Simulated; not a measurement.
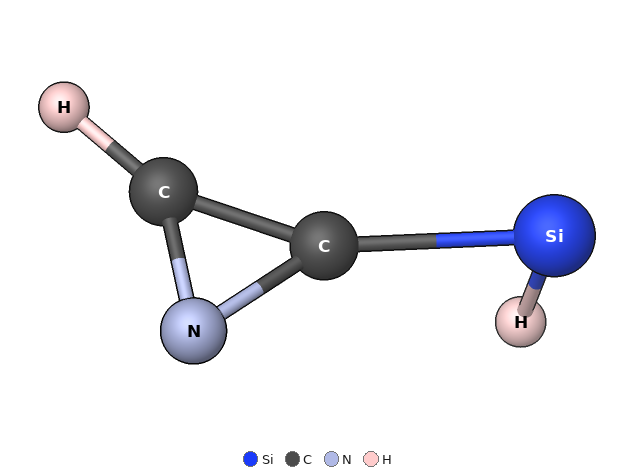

State: charge +1, singlet. The computed structure is the end point of a PBE0-D4/def2-TZVP optimisation. No frequency run is at hand to confirm it as a minimum. Method: RKS PBE0-D4/def2-TZVPP.

Question: What is the HOMO–LUMO gap?

Answer: 4.71 eV.

Question: What is the HOMO energy (Kohn–Sham orbital)?

Answer: −13.37 eV.

Timing: the PBE0-D4/def2-TZVPP run behind this (6 atoms in its input) took 2 s (wall time) on 2 threads of Arm Neoverse V2. The host was shared, and the program was a development build.
